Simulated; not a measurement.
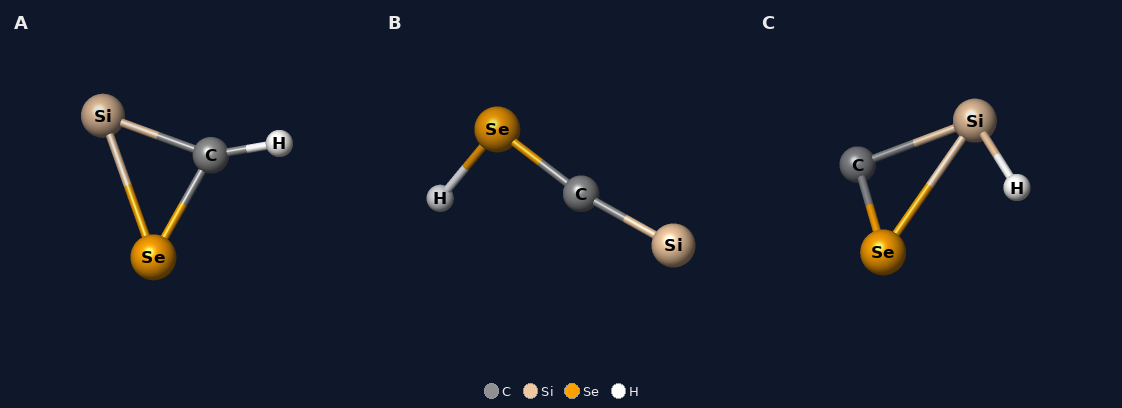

3 stationary structures of one formula. Charge +1, singlet. Geometries: PBE-D4/def2-SVP. Electronic energies: PBE-D4/def2-SVP, without zero-point energy. No frequency run is at hand to confirm each as a minimum.

**Which is lowest in energy, and by how much?**

A is lowest (Cs); B lies 44.6 kcal/mol above it, C lies 60.6 kcal/mol above it (Cs).

Timing: 3 timed runs behind this (inputs of 4 atoms) needed 7 to 17 s of wall time each, on 2 threads of Arm Neoverse V1. The hosts were shared with other jobs. The program was a development build.
